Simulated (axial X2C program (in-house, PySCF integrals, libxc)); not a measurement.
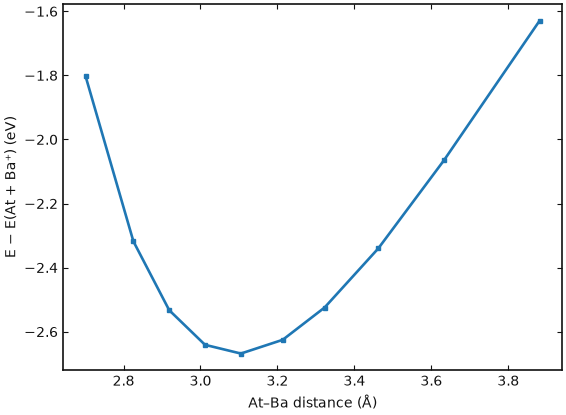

Energy at 10 bond lengths, for one set of occupations held fixed; the line joins the points. A polynomial of degree 6 through 9 points gives rₑ = 3.096 Å, ωₑ = 152.2 cm⁻¹, ωₑxₑ = 0.21 cm⁻¹ and Bₑ = 0.02113 cm⁻¹. The minimum lies 2.67 eV below At + Ba⁺, each computed as one determinant at the same level.

# Relativistic diatomic calculation, with input and output: AtBa⁺

- system: AtBa⁺, single determinant with Ω = 0.
- method: PBE0, two-component X2C with atomic mean-field Coulomb and Gaunt terms, At dyall-v2z, Ba dyall-v2z (cores contracted) (axial X2C program (in-house, PySCF integrals, libxc))

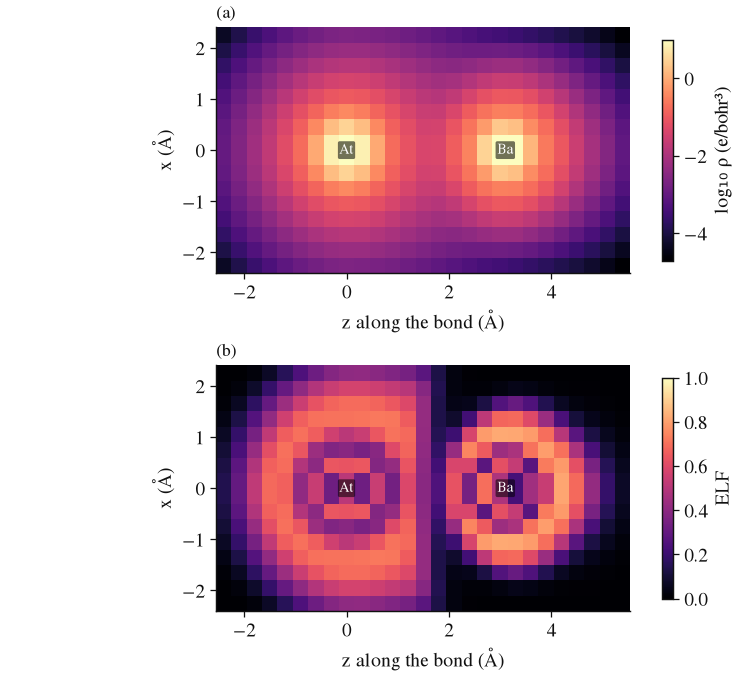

(a) electron density on a logarithmic scale; (b) electron localisation function, in a plane that holds the axis, at 3.10 Å, on points 0.3 Å apart (one half computed, the other mirrored); the structure near the nuclei is finer than these points.

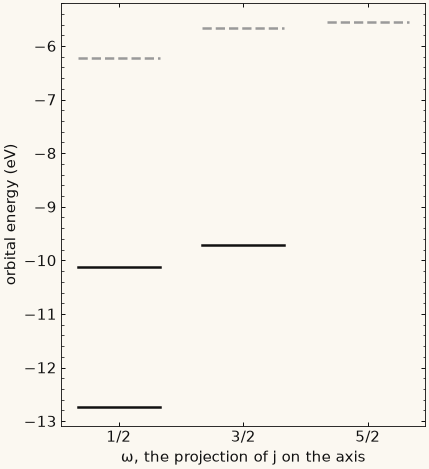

Orbital energies near the frontier at 3.10 Å, filled (solid) and empty (dashed); the Kramers partners at −ω are degenerate and not drawn. The highest filled spinor (3/2; 84 % At p, 13 % Ba d) lies at −9.71 eV, the lowest empty one (1/2; 77 % Ba s, 19 % Ba d) at −6.22 eV.

These pictures come from the run below.

## Input file
```
{"zs": [85, 56], "q": 1, "bas": ["dyall-v2z", "dyall-v2z"], "levels": ["PBE0", "HF", "PBE", "TPSS"], "cc": false, "r0": 3.43, "npts": 10, "nst": 2, "ntry": 6}
```

The line is the task of a batch: nuclear charges, charge, bases, the levels to run, a first guess of the distance and further settings. This report covers PBE0 with spin-orbit coupling. The log is that of the reference distance 3.105 Å, started from orbitals converged before.

Launched within a batch (the task file carries these settings):
```bash
python <driver script> task.json out
```

## The program's output
```
two-component X2C + atomic mean field  PBE0
basis functions 217  fitting functions 1206  grid points 5805
iter        total energy     max residual
   1     -31015.726732796     5.96e-06
   2     -31015.726732795     7.59e-06
converged
one-electron -43902.32555097  Coulomb 12724.31800871  exact exchange -152.89635858  xc functional -467.82564506  nuclear repulsion 811.23462930  atomic mean-field constant -28.23181620
```

## The points of the curve

```csv
R (Å),E (hartree),"dipole (D; origin at the first atom, positive when the second is positive)",highest filled (eV),lowest empty (eV)
2.701,−31015.694938,15.77,−10.60,−6.01
2.826,−31015.713864,16.87,−10.31,−6.06
2.919,−31015.721761,17.69,−10.10,−6.11
3.012,−31015.725731,18.50,−9.90,−6.16
3.105,−31015.726733,19.30,−9.71,−6.22
3.214,−31015.725157,20.21,−9.51,−6.28
3.322,−31015.721460,21.10,−9.32,−6.35
3.462,−31015.714675,22.21,−9.11,−6.44
3.633,−31015.704568,23.49,−8.87,−6.55
3.881,−31015.688562,25.18,−8.60,−6.69
```

## Key numbers

- outcome: converged
- bond length rₑ: 3.096 Å
- ωₑ: 152.2 cm⁻¹
- energy at the minimum: −31015.72675 hartree
- depth below the fragments: 2.67 eV
- hardware: 1 CPU thread, shared host
- wall time: 11 s
